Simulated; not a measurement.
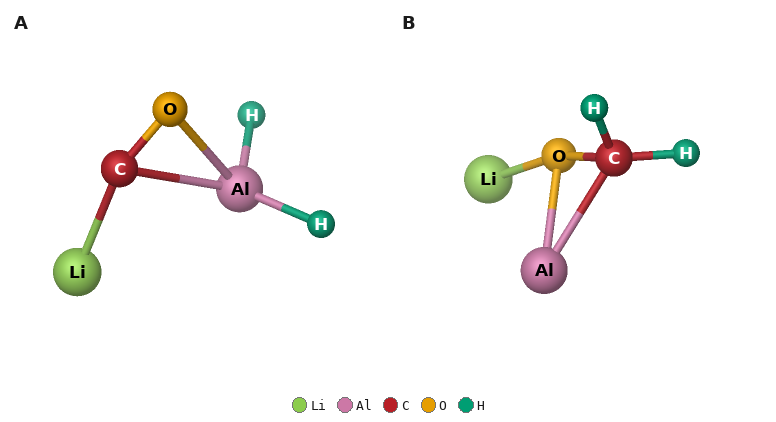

2 stationary structures of one formula. Geometries: PBE-D4/def2-SVP. Electronic energies: PBE-D4/def2-SVP, without zero-point energy. No frequency run is at hand to confirm each as a minimum.

### Which structure is the most stable?

B is lowest (Cs); A lies 38.3 kcal/mol above it (Cs).

Time and hardware: of two timed runs behind this (inputs of 6 atoms), the shorter took 15 s of wall time and the longer 22 s, on 2 threads of Arm Neoverse V1. The hosts were shared with other jobs. The program was a development build.
